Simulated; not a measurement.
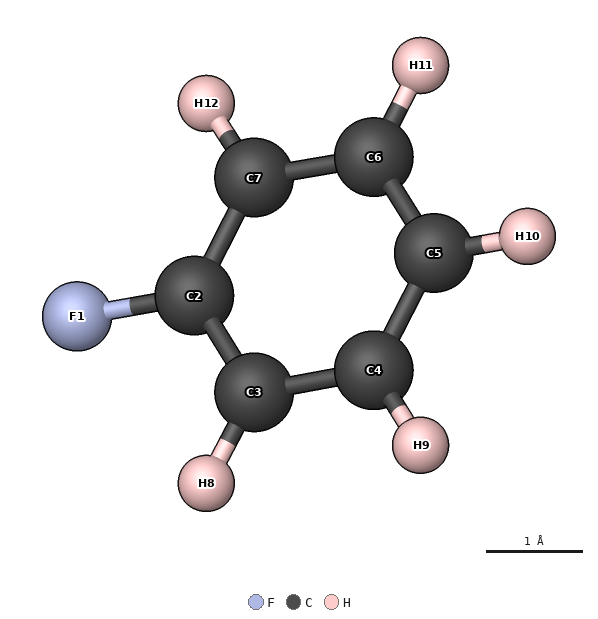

*The input geometry (ball-and-stick view, seen at a tilt; atoms are numbered from 1 in the order of the input).*

**Geometry relaxation, with input and output: C6H5F (charge +1)**

- system: C6H5F, charge +1, multiplicity 2
- method: HF/STO-3G, UHF

The geometry was optimised with HF/STO-3G. Figures and captions count atoms from 1; the log counts them from 0 in places.

### Output
```
The last accepted step is kept in runs//last_step.txt (removed where the run ends without a failure and the disk answers)
Functional definition: HF
  name "HF"
  exchange = exact_x
  correlation = 0
632 factors; integrals over basis functions are off by at most 9.8e-6 eV
mean field evaluation 1: about -8843.4562 eV, gradient 2.0e1 eV
mean field evaluation 2: about -8843.6412 eV, gradient 2.0e1 eV
mean field evaluation 4: about -8846.6839 eV, gradient 2.2e0 eV
mean field evaluation 8: about -8846.8254 eV, gradient 6.1e-1 eV
mean field evaluation 16: about -8846.9525 eV, gradient 4.2e-4 eV
mean field evaluation 32: about -8845.0694 eV, gradient 1.1e1 eV
mean field evaluation 64: about -8845.6024 eV, gradient 5.4e0 eV
mean field evaluation 96: about -8846.7658 eV, gradient 4.7e-2 eV
mean field -8846.95248110 eV, -325.1195070008 hartree, gradient 2.7e-5 eV, S^2 1.126653; 2 other end points of the search recorded, 0 dependent functions left out
the calculation of the forces begins
reference -8846.95248110 eV, -325.1195070008 hartree; 25, 24 occupied and 15, 16 virtual orbitals, 632 factors
relax step   1: F+E_penalty+E_count = -8846.95248110 eV  Δ(F+E_penalty+E_count) = +0.000e0 eV  max|allowed force component| = 5.598e0 eV/Å  Δτ_max = 0.0000 Å  (197 SCF iters, accepted)
these checks for a lower state are left out or cut short: starts, cluster_reference, orbital_swaps, neighbouring_geometries, increment
632 factors; integrals over basis functions are off by at most 8.6e-6 eV
mean field -8847.39166903 eV, -325.1356468592 hartree, gradient 2.1e-5 eV, S^2 1.178471; 1 other end points of the search recorded, 0 dependent functions left out
the calculation of the forces begins
reference -8847.39166903 eV, -325.1356468592 hartree; 25, 24 occupied and 15, 16 virtual orbitals, 632 factors
relax step   2: F+E_penalty+E_count = -8847.39166903 eV  Δ(F+E_penalty+E_count) = -4.392e-1 eV  max|allowed force component| = 1.399e0 eV/Å  Δτ_max = 0.0560 Å  (105 SCF iters, accepted)
these checks for a lower state are left out or cut short: starts, cluster_reference, orbital_swaps, neighbouring_geometries, increment
632 factors; integrals over basis functions are off by at most 8.7e-6 eV
mean field evaluation 128: about -8847.4148 eV, gradient 1.9e-1 eV
mean field -8847.41514860 eV, -325.1365097178 hartree, gradient 2.5e-5 eV, S^2 1.200829; 2 other end points of the search recorded, 0 dependent functions left out
the calculation of the forces begins
reference -8847.41514860 eV, -325.1365097178 hartree; 25, 24 occupied and 15, 16 virtual orbitals, 632 factors
relax step   3: F+E_penalty+E_count = -8847.41514860 eV  Δ(F+E_penalty+E_count) = -2.348e-2 eV  max|allowed force component| = 1.319e-1 eV/Å  Δτ_max = 0.0150 Å  (104 SCF iters, accepted)
these checks for a lower state are left out or cut short: starts, cluster_reference, orbital_swaps, neighbouring_geometries, increment
632 factors; integrals over basis functions are off by at most 8.7e-6 eV
mean field -8847.41601454 eV, -325.1365415405 hartree, gradient 2.1e-5 eV, S^2 1.201638; 0 other end points of the search recorded, 0 dependent functions left out
the calculation of the forces begins
reference -8847.41601454 eV, -325.1365415405 hartree; 25, 24 occupied and 15, 16 virtual orbitals, 632 factors
relax step   4: F+E_penalty+E_count = -8847.41601454 eV  Δ(F+E_penalty+E_count) = -8.659e-4 eV  max|allowed force component| = 2.239e-2 eV/Å  Δτ_max = 0.0052 Å  (42 SCF iters, accepted)
these checks for a lower state are left out or cut short: starts, cluster_reference, orbital_swaps, neighbouring_geometries, increment
632 factors; integrals over basis functions are off by at most 8.7e-6 eV
mean field evaluation 160: about -8847.4161 eV, gradient 2.1e-5 eV
mean field -8847.41607155 eV, -325.1365436356 hartree, gradient 2.1e-5 eV, S^2 1.200962; 0 other end points of the search recorded, 0 dependent functions left out
the calculation of the forces begins
reference -8847.41607155 eV, -325.1365436356 hartree; 25, 24 occupied and 15, 16 virtual orbitals, 632 factors
relax step   5: F+E_penalty+E_count = -8847.41607155 eV  Δ(F+E_penalty+E_count) = -5.701e-5 eV  max|allowed force component| = 9.556e-3 eV/Å  Δτ_max = 0.0026 Å  (43 SCF iters, accepted)
632 factors; integrals over basis functions are off by at most 8.7e-6 eV
mean field evaluation 192: about -8846.8649 eV, gradient 2.6e0 eV
mean field evaluation 224: about -8846.5611 eV, gradient 6.9e0 eV
```

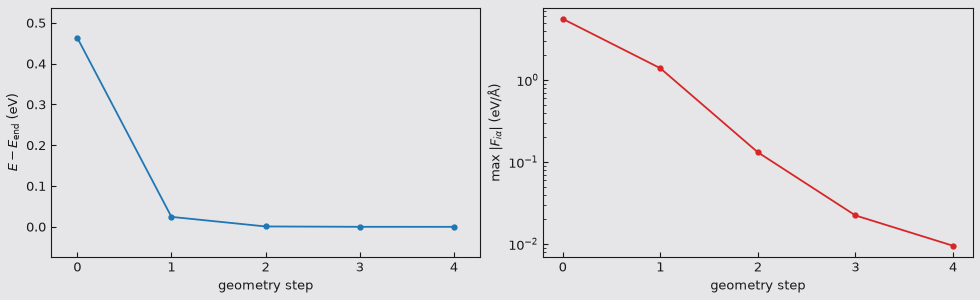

*Progress of the relaxation, step by step (the first geometry is step 0 here and step 1 in the log).*

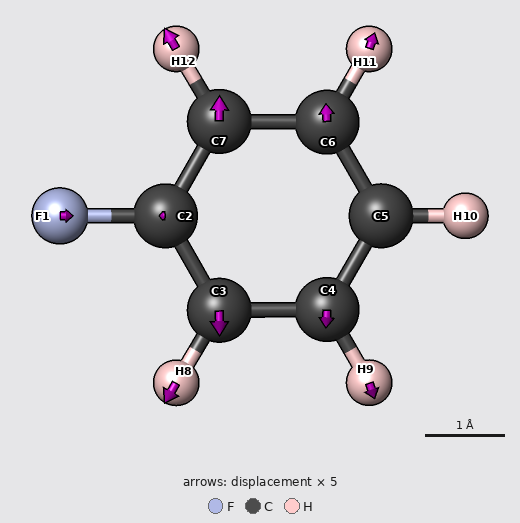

*The starting structure with the displacements as pink arrows, magnified 5 times (ball-and-stick view, seen on its broad side). The two geometries are laid on each other by the best rigid fit.*

The energy falls by 0.464 eV in 4 geometry steps. Largest force component: 5.6 eV/Å at the start, 0.0096 eV/Å at the end. The largest moves after the best rigid fit, 0.069 Å, are those of C3 and C7. By element the largest moves are C 0.069 Å, H 0.064 Å, F 0.036 Å. Among the contacts that change: C2–C3 1.394 → 1.464 Å, F1–C2 1.356 → 1.301 Å, C4–C5 1.387 → 1.436 Å, C3–H8 1.082 → 1.087 Å. Among the angles that change: C6–C7–H12 121.2° → 123.8°. (Atoms are counted from 1 in the order of the input.)

```
mean field -8847.41607155 eV, -325.1365436356 hartree, gradient 2.1e-5 eV, S^2 1.200962; 1 other end points of the search recorded, 0 dependent functions left out
the calculation of the forces begins
reference -8847.41607155 eV, -325.1365436356 hartree; 25, 24 occupied and 15, 16 virtual orbitals, 632 factors
Total energy: -8847.41607155 eV, -325.1365436356 hartree
Atom 0 at     0.373452    -2.652814    -0.049100 Å, force     0.001123    -0.009556    -0.000380 eV/Å
Atom 1 at     0.192090    -1.364448    -0.025243 Å, force     0.002180    -0.005901     0.001206 eV/Å
Atom 2 at    -0.794416    -0.802140     0.898152 Å, force    -0.002045     0.009031    -0.000289 eV/Å
Atom 3 at    -0.967145     0.567956     0.903057 Å, force     0.003783    -0.005582    -0.003172 eV/Å
Atom 4 at    -0.197767     1.404525     0.025952 Å, force    -0.000318     0.002495     0.000075 eV/Å
Atom 5 at     0.768187     0.845192    -0.876922 Å, force    -0.001995    -0.006503     0.003035 eV/Å
Atom 6 at     0.980526    -0.518576    -0.922413 Å, force    -0.002349     0.009001    -0.001191 eV/Å
Atom 7 at    -1.348161    -1.483788     1.539241 Å, force     0.000080     0.000707    -0.000208 eV/Å
Atom 8 at    -1.691508     1.018269     1.576202 Å, force    -0.002630     0.000644     0.003055 eV/Å
Atom 9 at    -0.349343     2.481020     0.045846 Å, force    -0.000610     0.003466    -0.000057 eV/Å
Atom 10 at     1.336515     1.502025    -1.529748 Å, force     0.002783     0.001511    -0.002566 eV/Å
Atom 11 at     1.697559    -0.997202    -1.585024 Å, force    -0.000002     0.000688     0.000492 eV/Å
Dipole moment:    -0.013147     0.093130     0.001689 e Å
```

### Trajectory as extended XYZ (Å, eV, eV/Å), 5 frames, from step=1 to step=5
```
12
Properties=species:S:1:pos:R:3:forces:R:3 step=1 energy=-8846.95248
F     0.3786   -2.6888   -0.0497   -0.4115   2.9209   0.0538
C     0.1895   -1.3463   -0.0249    0.7887  -5.5978  -0.1031
C    -0.7465   -0.7954    0.8489   -2.5792   1.3516   2.4287
C    -0.9328    0.5765    0.8675   -1.3026  -1.5214   1.4969
C    -0.1968    1.3976    0.0258   -0.2650   1.8823   0.0348
C     0.7330    0.8427   -0.8413    1.6643  -1.0475  -1.5443
C     0.9327   -0.5271   -0.8734    2.0931   2.0981  -2.3653
H    -1.3142   -1.4462    1.5003   -0.1123  -0.2118   0.1389
H    -1.6592    1.0081    1.5451   -0.1153  -0.0091   0.1176
H    -0.3476    2.4686    0.0456   -0.0387   0.2747   0.0050
H     1.3086    1.4822   -1.4991    0.1128   0.0274  -0.1172
H     1.6547   -0.9719   -1.5450    0.1657  -0.1674  -0.1459
12
Properties=species:S:1:pos:R:3:forces:R:3 step=2 energy=-8847.39167
F     0.3744   -2.6592   -0.0491   -0.0998   0.7105   0.0134
C     0.1913   -1.3583   -0.0251    0.1963  -1.3994  -0.0265
C    -0.7844   -0.8018    0.8880   -0.5607   0.3556   0.5203
C    -0.9617    0.5674    0.8976   -0.1358  -0.2960   0.1743
C    -0.1970    1.3991    0.0259   -0.0687   0.4874   0.0089
C     0.7631    0.8430   -0.8715    0.2114  -0.2405  -0.1841
C     0.9707   -0.5214   -0.9124    0.4387   0.5152  -0.5036
H    -1.3511   -1.4620    1.5394    0.0724  -0.1391  -0.0555
H    -1.6887    1.0048    1.5753   -0.0043   0.0714  -0.0051
H    -0.3486    2.4755    0.0457   -0.0029   0.0207   0.0004
H     1.3377    1.4883   -1.5292   -0.0157   0.0696   0.0076
H     1.6943   -0.9755   -1.5844   -0.0309  -0.1556   0.0500
12
Properties=species:S:1:pos:R:3:forces:R:3 step=3 energy=-8847.41515
F     0.3737   -2.6537   -0.0490    0.0076  -0.0572  -0.0016
C     0.1922   -1.3659   -0.0253    0.0085  -0.0474   0.0009
C    -0.7925   -0.8031    0.8963   -0.1043   0.1040   0.0918
C    -0.9663    0.5674    0.9024    0.0098  -0.0444  -0.0068
C    -0.1979    1.4050    0.0259   -0.0050   0.0359   0.0007
C     0.7675    0.8444   -0.8763    0.0027  -0.0456   0.0050
C     0.9789   -0.5201   -0.9207    0.0697   0.1319  -0.0889
H    -1.3512   -1.4769    1.5414    0.0320  -0.0451  -0.0270
H    -1.6919    1.0132    1.5773    0.0065   0.0188  -0.0076
H    -0.3495    2.4819    0.0459    0.0018  -0.0137  -0.0003
H     1.3384    1.4974   -1.5309   -0.0111   0.0160   0.0085
H     1.6986   -0.9897   -1.5869   -0.0182  -0.0532   0.0252
12
Properties=species:S:1:pos:R:3:forces:R:3 step=4 energy=-8847.41602
F     0.3738   -2.6544   -0.0490    0.0017  -0.0028   0.0012
C     0.1926   -1.3660   -0.0250   -0.0078   0.0224  -0.0041
C    -0.7942   -0.8023    0.8978   -0.0046   0.0107   0.0049
C    -0.9671    0.5679    0.9027    0.0104  -0.0038  -0.0054
C    -0.1979    1.4054    0.0260    0.0022  -0.0162  -0.0004
C     0.7681    0.8451   -0.8766   -0.0084  -0.0066   0.0057
C     0.9801   -0.5188   -0.9222    0.0048   0.0122  -0.0011
H    -1.3495   -1.4816    1.5399    0.0076  -0.0114  -0.0056
H    -1.6916    1.0168    1.5768    0.0003   0.0049  -0.0036
H    -0.3495    2.4820    0.0459    0.0002  -0.0006   0.0001
H     1.3371    1.5006   -1.5303   -0.0025   0.0044   0.0029
H     1.6980   -0.9948   -1.5859   -0.0040  -0.0132   0.0053
12
Properties=species:S:1:pos:R:3:forces:R:3 step=5 energy=-8847.41607
F     0.3735   -2.6528   -0.0491    0.0011  -0.0096  -0.0004
C     0.1921   -1.3644   -0.0252    0.0022  -0.0059   0.0012
C    -0.7944   -0.8021    0.8982   -0.0020   0.0090  -0.0003
C    -0.9671    0.5680    0.9031    0.0038  -0.0056  -0.0032
C    -0.1978    1.4045    0.0260   -0.0003   0.0025   0.0001
C     0.7682    0.8452   -0.8769   -0.0020  -0.0065   0.0030
C     0.9805   -0.5186   -0.9224   -0.0023   0.0090  -0.0012
H    -1.3482   -1.4838    1.5392    0.0001   0.0007  -0.0002
H    -1.6915    1.0183    1.5762   -0.0026   0.0006   0.0031
H    -0.3493    2.4810    0.0458   -0.0006   0.0035  -0.0001
H     1.3365    1.5020   -1.5297    0.0028   0.0015  -0.0026
H     1.6976   -0.9972   -1.5850    0.0000   0.0007   0.0005
```

This output came from the following input.

### The input
```yaml
crystal:
  periodic: [false, false, false]
  atoms:
    - symbol: F
      position_ang: [0.378608, -2.688812, -0.049677]
    - symbol: C
      position_ang: [0.189549, -1.346317, -0.024897]
    - symbol: C
      position_ang: [-0.746460, -0.795375, 0.848949]
    - symbol: C
      position_ang: [-0.932815, 0.576539, 0.867515]
    - symbol: C
      position_ang: [-0.196801, 1.397595, 0.025816]
    - symbol: C
      position_ang: [0.732977, 0.842668, -0.841295]
    - symbol: C
      position_ang: [0.932686, -0.527115, -0.873374]
    - symbol: H
      position_ang: [-1.314211, -1.446218, 1.500344]
    - symbol: H
      position_ang: [-1.659231, 1.008090, 1.545117]
    - symbol: H
      position_ang: [-0.347601, 2.468640, 0.045615]
    - symbol: H
      position_ang: [1.308576, 1.482227, -1.499103]
    - symbol: H
      position_ang: [1.654713, -0.971902, -1.545010]
basis:
  gaussian: {orbitals: STO-3G}
total_charge: 1
magnetization: {spin_polarized: true, initial_magnetization: 1}
hamiltonian: {xc: hf}
relax: {}
```

Launched with:
```bash
dft run molecule.yaml --threads 1 --pin off --max-ram 3480MiB --events-out events.jsonl --progress --plain --runs-dir runs
```

### Key numbers

- outcome: converged
- total energy: −325.136544 hartree
- basis functions: 40
- largest force: 0.010 eV/Å
- ⟨S²⟩: 1.201
- SCF solution under orbital rotations: stable
- hardware: 1 thread of Arm Neoverse V1, 24 GiB of memory available, shared host
- wall time: 11 s
- peak memory: 0.11 GiB

### Notes

⟨S²⟩ is 1.20 against 0.75 for a pure state: the solution is spin-contaminated.
